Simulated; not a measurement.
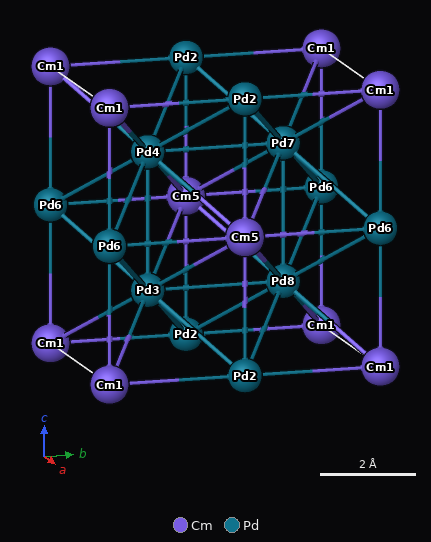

**Figure 1.** The starting structure (ball-and-stick view of the reduced cell, seen slightly off an axis; atoms are numbered from 1 in the order of the input). Near neighbours in the crystal (not all of them lie inside the picture): Cm has 12 Pd at 3.00 Å; Pd has 4 Cm at 3.00 Å and 8 Pd at 3.00 Å.

Geometry relaxation, with input and output: CmPd₃ (part 1 of 2)

System: CmPd₃ (Pm-3m, 8 atoms in the cell).
Method: DFT PBE+U, scalar-relativistic, plane waves, PAW, Ueff = 4 eV on Cm f, spin-polarised.

It belongs to a series of runs on one base structure; here: volume × 1.040. Figures and captions count atoms from 1; the log counts them from 0 in places.

What the program printed:
```
Cm: projections on atomic orbitals take those of the free atom [Xe 4f14 5d10] 5f7 6s2 6p6 6d1 7s2, of charge +0.00 (hamiltonian.pseudopotentials.projection_atoms); the dataset's partial waves leave at most 1.5e-4 of an orbital's norm unspanned inside its sphere
Pd: projections on atomic orbitals take those of the free atom [Ar 3d10] 4s2 4p6 4d10, of charge +0.00 (hamiltonian.pseudopotentials.projection_atoms); the dataset's partial waves leave at most 1.0e-5 of an orbital's norm unspanned inside its sphere
hamiltonian.hubbard.sites[].starting_ns: atoms 0, 4 take their starting occupation matrices from start.occupation_matrices, whose run converged (SHA-256 )
Engine: dft, aarch64-unknown-linux-gnu
Pseudopotentials: kind: paw
Pseudopotential: Cm, paw, valence charge 18, recommended cutoff 420 eV (normal), Cm.paw
Pseudopotential: Pd, paw, valence charge 18, recommended cutoff 420 eV (normal), Pd.paw
Functional definition: PBE
  parameter kappa = 0.804
  parameter beta = 0.06672455060314922
  exchange = pbe_x(kappa = kappa, mu = beta*pi^2/3)
  correlation = pbe_c(beta = beta)
Crystal: 8 atoms, lattice volume = 152.248 Å³
Basis set: ecut = 420 eV, 2995 PW (Γ), exchange–correlation on 60×90×120 points (8 copies of the dense FFT grid, shifted against one another)
Bands: 96, of which v1, the nominal top of the filled ones, is band 72 counted from 1 (71 counted from 0)
Symmetry: 16 space group operations
Space group: P4/mmm (ITA 123), of the structure as read, at distance tolerance 5.3e-5 Å
Magnetic group: BNS 123.349 (UNI 1009), of the structure as read, at distance tolerance 5.3e-5 Å
k-points: 45 of 256
Non-local potential: Cm, projectors of the file, l = 0: 3, l = 1: 2, l = 2: 2, l = 3: 3
Non-local potential: Pd, projectors of the file, l = 0: 2, l = 1: 2, l = 2: 2, l = 3: 1
PAW form: soft (Blöchl's): semilocal exchange-correlation on the pseudo side does not see the compensation charge
PAW one-centre angular grid: Cm, 590 points (default); XC on 64 Gauss nodes
PAW one-centre angular grid: Pd, 590 points (default); XC on 64 Gauss nodes
Initial density: superposition of atomic densities (chi_scale 0.1, normalization cell, long waves kept (reshape's long-wave potential 0.00 eV rms))
Starting moments: Σ|m| = 15.02 μB on 2 of 8 sites
Starting magnetic order: antiferromagnet; a translation exchanges its spin sublattices: spin-degenerate at every k-point
Initial wavefunctions: pseudopotential atomic-orbital guess
Functional: x = pbe(κ = 0.804, μ = 0.2195149727645171), c = pbe(β = 0.06672455060314922)
SCF iter   1: F=—  HF=-74291.752120 eV  |F-HF|=—  |Δ(HF+E_count)|=         —  Δρ=3.99e-1 (↑3.99e-1 ↓3.99e-1)  dr2=1.45e3  dr2_m=4.05e1  M=0.000 μB ∫|m|=2.698 μB  β_m=0.30  ethr=3.10e-3  ⟨swp⟩=5.0  Hψ=12985  notcnv=0  defer=128
preconditioner: auto → Kerker (q_TF=auto, 2.703 Å⁻¹)  [metal: Δε(μ)=0.017 eV  Ē_g=9.078 eV  σ=0.050 eV  W_gap=0.19  n_scr=46 (ndim 8)  ℏωp=28.9 eV  f_vac=0.000  D(μ)=16.94/eV (n_scr^D=234)]
spin=Collinear: Kerker preconditioning applied to the charge; magnetization (m = ρ↑ − ρ↓) channel mixes plain (no charge-response kernel on spin).
SCF iter   2: F=—  HF=-74248.077477 eV  |F-HF|=—  |Δ(HF+E_count)|=    4.37e1  Δρ=1.76e-1 (↑1.76e-1 ↓1.76e-1)  dr2=1.96e2  dr2_m=3.47e0  M=0.000 μB ∫|m|=10.848 μB  β_m=1.00  ethr=3.10e-3  ⟨swp⟩=4.0  Hψ=11293  notcnv=0  defer=744
SCF iter   3: F=—  HF=-74229.220720 eV  |F-HF|=—  |Δ(HF+E_count)|=    1.89e1  Δρ=1.01e-1 (↑1.01e-1 ↓1.01e-1)  dr2=1.59e1  dr2_m=1.00e1  M=0.000 μB ∫|m|=14.222 μB  β_m=1.00  ethr=3.10e-3  ⟨swp⟩=3.4  Hψ=8302  notcnv=0  defer=718
SCF iter   4: F=—  HF=-74222.138549 eV  |F-HF|=—  |Δ(HF+E_count)|=    7.08e0  Δρ=2.86e-2 (↑2.86e-2 ↓2.86e-2)  dr2=2.48e0  dr2_m=4.48e-1  M=0.000 μB ∫|m|=14.493 μB  β_m=1.00  ethr=3.10e-3  ⟨swp⟩=2.0  Hψ=8241  notcnv=0  defer=804
SCF iter   5: F=—  HF=-74225.872462 eV  |F-HF|=—  |Δ(HF+E_count)|=    3.73e0  Δρ=8.37e-3 (↑8.37e-3 ↓8.37e-3)  dr2=2.59e-1  dr2_m=3.72e-2  M=0.000 μB ∫|m|=14.429 μB  β_m=0.30  ethr=1.72e-3  ⟨swp⟩=2.0  Hψ=7348  notcnv=0  defer=842
Mixer restart at iter 5: flushing history
spin-set hold released at iteration 5 (site moments contracting): the magnetisation degrees of freedom join the quasi-Newton model from the next iteration; the mixer history was flushed
SCF iter   6: F=—  HF=-74228.488291 eV  |F-HF|=—  |Δ(HF+E_count)|=    2.62e0  Δρ=5.44e-3 (↑5.44e-3 ↓5.44e-3)  dr2=1.33e-1  dr2_m=1.06e-2  M=0.000 μB ∫|m|=14.401 μB  β_m=0.62  ethr=1.80e-4  ⟨swp⟩=2.5  Hψ=7612  notcnv=0  defer=829
SCF iter   7: F=—  HF=-74231.183508 eV  |F-HF|=—  |Δ(HF+E_count)|=    2.70e0  Δρ=2.23e-3 (↑2.23e-3 ↓2.23e-3)  dr2=2.99e-2  dr2_m=3.68e-4  M=0.000 μB ∫|m|=14.341 μB  β_m=0.62  ethr=9.25e-5  ⟨swp⟩=3.1  Hψ=8569  notcnv=0  defer=829
Mixer restart at iter 7: flushing history
SCF iter   8: F=—  HF=-74231.186923 eV  |F-HF|=—  |Δ(HF+E_count)|=         —  Δρ=9.69e-4 (↑9.69e-4 ↓9.69e-4)  dr2=5.31e-3  dr2_m=1.15e-4  M=0.000 μB ∫|m|=14.329 μB  β_m=0.62  ethr=2.08e-5  ⟨swp⟩=2.2  Hψ=7444  notcnv=0  defer=812
SCF iter   9: F=—  HF=-74231.187766 eV  |F-HF|=—  |Δ(HF+E_count)|=   8.43e-4  Δρ=6.14e-4 (↑6.14e-4 ↓6.14e-4)  dr2=1.92e-3  dr2_m=3.12e-5  M=0.000 μB ∫|m|=14.323 μB  β_m=0.81  ethr=3.69e-6  ⟨swp⟩=2.1  Hψ=5277  notcnv=0  defer=812
SCF iter  10: F=—  HF=-74231.188173 eV  |F-HF|=—  |Δ(HF+E_count)|=   4.07e-4  Δρ=3.68e-4 (↑3.68e-4 ↓3.68e-4)  dr2=8.97e-4  dr2_m=1.18e-6  M=0.000 μB ∫|m|=14.315 μB  β_m=0.69  ethr=1.33e-6  ⟨swp⟩=2.1  Hψ=5483  notcnv=0  defer=812
SCF iter  11: F=—  HF=-74231.188013 eV  |F-HF|=—  |Δ(HF+E_count)|=   1.60e-4  Δρ=7.07e-5 (↑7.07e-5 ↓7.07e-5)  dr2=3.21e-5  dr2_m=6.61e-7  M=0.000 μB ∫|m|=14.314 μB  β_m=0.82  ethr=6.23e-7  ⟨swp⟩=2.0  Hψ=4926  notcnv=0  defer=812
SCF iter  12: F=—  HF=-74231.187917 eV  |F-HF|=—  |Δ(HF+E_count)|=   9.68e-5  Δρ=6.20e-5 (↑6.20e-5 ↓6.20e-5)  dr2=3.07e-5  dr2_m=3.76e-8  M=0.000 μB ∫|m|=14.314 μB  β_m=0.74  ethr=2.23e-8  ⟨swp⟩=2.0  Hψ=6472  notcnv=0  defer=812
SCF iter  13: F=—  HF=-74231.187914 eV  |F-HF|=—  |Δ(HF+E_count)|=   2.45e-6  Δρ=1.98e-5 (↑1.98e-5 ↓1.98e-5)  dr2=2.96e-6  dr2_m=1.52e-8  M=0.000 μB ∫|m|=14.314 μB  β_m=0.87  ethr=2.13e-8  ⟨swp⟩=2.0  Hψ=4816  notcnv=0  defer=812
SCF iter  14: F=—  HF=-74231.187914 eV  |F-HF|=—  |Δ(HF+E_count)|=   3.45e-7  Δρ=4.73e-6 (↑4.73e-6 ↓4.73e-6)  dr2=1.93e-7  dr2_m=1.58e-9  M=0.000 μB ∫|m|=14.314 μB  β_m=0.88  ethr=2.05e-9  ⟨swp⟩=2.1  Hψ=4679  notcnv=0  defer=812
SCF iter  15: F=-74231.187914 eV  HF=-74231.187914 eV  |F-HF|=2.13e-8  |Δ(HF+E_count)|=   2.85e-8  Δρ=2.24e-6 (↑2.24e-6 ↓2.24e-6)  dr2=3.46e-8  dr2_m=1.72e-9  M=0.000 μB ∫|m|=14.314 μB  ethr=6.94e-11  ⟨swp⟩=13.0  Hψ=27196  notcnv=0
SCF 1 converged in 15 iterations: F = -74231.187914 eV  dr2 = 3.46e-8
  greatest PAW one-centre occupation: 0.999 electrons in one spin orbital (limit 2), on the Pd atom at site 7 (counted from 0), in its partial waves of l = 0
relax step   1: F+E_penalty+E_count = -74231.18791368 eV  Δ(F+E_penalty+E_count) = +0.000e0 eV  max|allowed force component| = 1.964e-28 eV/Å  Δτ_max = 0.0000 Å  P = -4.297 GPa  Ω = 152.248 Å³  fix = [volume]  reactions: volume -4.297 GPa  (15 SCF iters, dr2 threshold 1.00e-7 eV, accepted)
Initial density: handed on by an earlier stage of this run
Starting moments: Σ|m| = 15.02 μB on 2 of 8 sites; this step starts from the density that it was given
Initial wavefunctions: pseudopotential atomic-orbital guess (no wavefunctions were taken with the density)
iter 1 solved again at ethr=1.04e-8 eV; its pass at ethr=3.10e-3 eV (dr2=1.49e-5 eV) is discarded
SCF iter   1: F=—  HF=-74231.187914 eV  |F-HF|=—  |Δ(HF+E_count)|=         —  Δρ=2.35e-6 (↑2.35e-6 ↓2.35e-6)  dr2=3.36e-8  dr2_m=1.75e-9  M=0.000 μB ∫|m|=14.314 μB  β_m=0.30  ethr=1.04e-8  ⟨swp⟩=4.0  Hψ=27962  notcnv=0
preconditioner: auto → Kerker (q_TF=auto, 2.703 Å⁻¹)  [metal: Δε(μ)=0.045 eV  Ē_g=9.395 eV  σ=0.050 eV  W_gap=0.46  n_scr=46 (ndim 8)  ℏωp=28.9 eV  f_vac=0.000  D(μ)=3.13/eV (n_scr^D=18)]
spin=Collinear: Kerker preconditioning applied to the charge; magnetization (m = ρ↑ − ρ↓) channel mixes plain (no charge-response kernel on spin).
SCF iter   2: F=—  HF=-74231.187914 eV  |F-HF|=—  |Δ(HF+E_count)|=   2.69e-8  Δρ=1.54e-6 (↑1.54e-6 ↓1.54e-6)  dr2=2.14e-8  dr2_m=5.76e-10  M=0.000 μB ∫|m|=14.314 μB  β_m=0.56  ethr=2.34e-11  ⟨swp⟩=2.0  Hψ=7037  notcnv=0
SCF iter   3: F=—  HF=-74231.187914 eV  |F-HF|=—  |Δ(HF+E_count)|=   2.01e-9  Δρ=6.73e-7 (↑6.73e-7 ↓6.73e-7)  dr2=4.58e-9  dr2_m=5.89e-12  M=0.000 μB ∫|m|=14.314 μB  β_m=0.69  ethr=1.49e-11  ⟨swp⟩=2.1  Hψ=5050  notcnv=0
SCF iter   4: F=—  HF=-74231.187914 eV  |F-HF|=—  |Δ(HF+E_count)|=  6.84e-10  Δρ=3.77e-7 (↑3.77e-7 ↓3.77e-7)  dr2=1.65e-9  dr2_m=1.16e-12  M=0.000 μB ∫|m|=14.314 μB  β_m=0.65  ethr=3.18e-12  ⟨swp⟩=2.0  Hψ=5712  notcnv=0
SCF iter   5: F=—  HF=-74231.187914 eV  |F-HF|=—  |Δ(HF+E_count)|=  2.76e-10  Δρ=1.17e-7 (↑1.17e-7 ↓1.17e-7)  dr2=1.25e-10  dr2_m=2.10e-12  M=0.000 μB ∫|m|=14.314 μB  β_m=0.82  ethr=1.14e-12  ⟨swp⟩=2.1  Hψ=5508  notcnv=0
SCF iter   6: F=—  HF=-74231.187914 eV  |F-HF|=—  |Δ(HF+E_count)|=    0.00e0  Δρ=6.44e-8 (↑6.44e-8 ↓6.44e-8)  dr2=3.23e-11  dr2_m=3.04e-14  M=0.000 μB ∫|m|=14.314 μB  β_m=0.83  ethr=1.00e-12  ⟨swp⟩=1.0  Hψ=4320  notcnv=0
SCF iter   7: F=-74231.187914 eV  HF=-74231.187914 eV  |F-HF|=2.91e-11  |Δ(HF+E_count)|=  1.46e-11  Δρ=5.46e-8 (↑5.46e-8 ↓5.46e-8)  dr2=2.35e-11  dr2_m=5.17e-14  M=0.000 μB ∫|m|=14.314 μB  ethr=1.00e-12  ⟨swp⟩=3.4  Hψ=15026  notcnv=0
SCF 2 converged in 7 iterations: F = -74231.187914 eV  dr2 = 2.35e-11
relax step   2: F+E_penalty+E_count = -74231.18791369 eV  Δ(F+E_penalty+E_count) = -1.634e-8 eV  max|allowed force component| = 2.039e-28 eV/Å  Δτ_max = 0.0000 Å  P = -4.297 GPa  Ω = 152.248 Å³  fix = [volume]  reactions: volume -4.297 GPa  stress off target by 1.40e-3 GPa on what of the cell is left free  SCF on the basis re-selected at this cell (its energy is not comparable with the rows above)  (7 SCF iters)
```

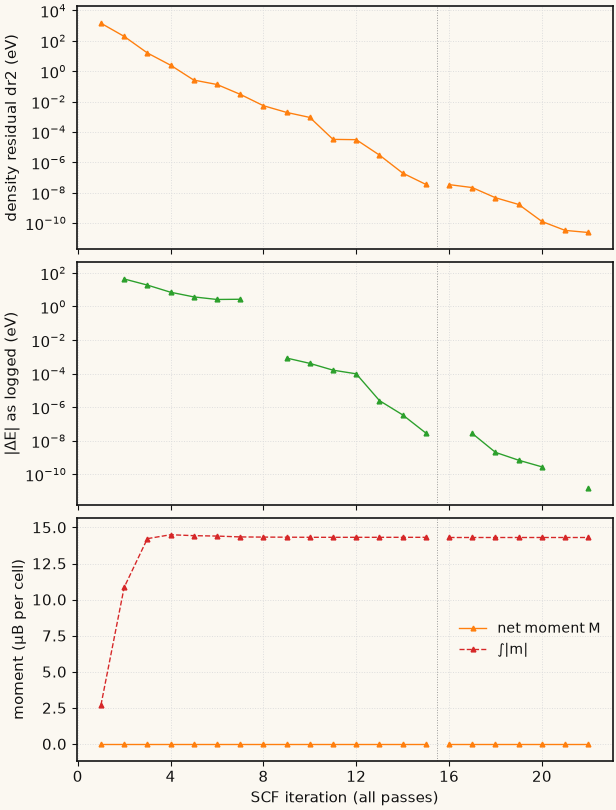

**Figure 2.** Convergence of the self-consistent field: density residual dr2, size of the energy change and magnetic moment against the SCF iteration. The dotted lines part the SCF passes of the relaxation: geometry steps, rejected trials and re-solves on a re-selected basis. The passes take 15 and 7 iterations. The net moment stays at 0.0 μB per cell.

```
basis re-selected at this cell: Δ(F+E_penalty+E_count) = -1.634e-8 eV, ΔP = +0.000 GPa vs the last step (what re-selecting the basis moved, of the pressure what is left beyond the Pulay correction that the steps carried, after the strain that the cell walked since its last selection, with what the two solves' SCF thresholds leave and, on support functions, any second-order correction that the steps lacked; it is no measure of the basis error at this ecutwfc). This SCF's stress stands 1.40e-3 GPa from its target on what of the cell is left free (relax.cell.stress_tol is 1.00e-1 GPa) and its largest allowed force component is 2.04e-28 eV/Å (relax.f_tol is 1.00e-2 eV/Å): within both
SCF converged after 7 iterations
Stability not checked: this state was not tested for a lower state beside it, because at the end of the SCF the Hubbard occupations were still held fixed (held_rows; see scf.lower_state_search)
Magnetization: 0.0000 μB (72.0000 up, 72.0000 down)
Absolute magnetization: 14.3194 μB (∫|ρ↑−ρ↓|, with the PAW one-centre terms)
Spin contamination: 7.0504 ħ² per cell (⟨S²⟩ above its minimum at these occupations)
Per-site moments (μB) at R_I (Å): [(6.842467197884861, 1.2361824999311695), (3.298022147273653e-16, 1.2361824999311695), (-4.676030209053259e-17, 1.236182499931169), (-1.462359307479172e-16, 1.236182499931169), (-6.842467197884861, 1.2361824999311695), (-3.298022147273653e-16, 1.2361824999311695), (4.676030209053394e-17, 1.2361824999311695), (7.090372580378168e-17, 1.236182499931169)]
Free energy (F): -74231.187914 eV
Harris-Foulkes:  -74231.187914 eV  (|F-HF|=2.91e-11)
Internal energy: -74231.184007 eV  (E = F + TS)
E sigma→0 (E₀):  -74231.185960 eV
Entropy (-TS):   -0.003907 eV (-0.488 meV/atom)
Fermi energy:    17.036886 eV
--- Per-component energies (eV) ---
  E_band       = -952.846407
  E_kinetic    = 3801.769447
  E_local      = -15057.591880  (includes V_loc(G=0)·N_el)
  E_nonlocal   = 2864.604098
  E_hartree    = 6028.783169
  E_xc         = -1364.794395
  E_vxc        = -1654.751502  (∫ρ·V_xc dr)
  E_hubbard    = 0.452149  (on-site DFT+U / exact-exchange correction)
  E_vhub       = -27.489007  (the Hubbard potential's part of the band-sum identity)
  E_paw        = -50315.657387  (= ΣΔE_a)
  E_vpaw       = -2936.955254  (= ΣTr[D̂ρ^β])
  E_aug_tail   = 0.001277  (compensation charges beyond the density's cutoff)
  E_ewald      = -20188.750486
  E_smearing   = -0.003907  (= −TS)
  E_closure    = -0.000000  (closes the sum)
  Σ components = -74231.187914   (vs F -74231.187914, Δ=0.00e0)
  E_U(N_0), held occupations = 0.452141019 eV
--- Specified on-site occupations, and those of the state reported ---
  electrons in the specified blocks: 14.2039 specified, 14.1967 found
  site 4 (l=f) ↑: largest change of an orbital's occupation 0.0007; electrons 0.1108 specified, 0.1065 found; spectral distance 0.0016
  site 0 (l=f) ↓: largest change of an orbital's occupation 0.0007; electrons 0.1108 specified, 0.1065 found; spectral distance 0.0016
  site 4 (l=f) ↓: largest change of an orbital's occupation 0.0001; electrons 6.9911 specified, 6.9918 found; spectral distance 0.0003
  site 0 (l=f) ↑: largest change of an orbital's occupation 0.0001; electrons 6.9911 specified, 6.9918 found; spectral distance 0.0003
--- Forces (eV/Å), atoms counted from 1 ---
  atom   1  Cm    -0.00000000     0.00000000     0.00000000
  atom   2  Pd     0.00000000     0.00000000    -0.00000000
  atom   3  Pd     0.00000000    -0.00000000    -0.00000000
  atom   4  Pd    -0.00000000     0.00000000    -0.00000000
  atom   5  Cm     0.00000000     0.00000000     0.00000000
  atom   6  Pd    -0.00000000     0.00000000     0.00000000
  atom   7  Pd     0.00000000     0.00000000     0.00000000
  atom   8  Pd     0.00000000    -0.00000000     0.00000000
  max |Σ_I F_I| component: 3.88e-28 eV/Å
--- Stress (GPa, compression-positive) ---
       -4.298500      -0.000000      -0.000000
       -0.000000      -4.296393       0.000000
       -0.000000       0.000000      -4.296393
  P = ⅓ Tr σ = -4.2971 GPa (-42.971 kbar)
--- Band table (eV; the first three rows and the last of 90) ---
```

A run of the PBE+U fixed-volume relaxation behind this (8 atoms in its input) took 74 s of wall time on 2 threads (processor not recorded). Launch command: `dft run input.yaml --threads 2 --pin off --max-ram 2662MiB --backend cpu --events-out ev --progress --plain --runs-dir out`. The program was a development build.
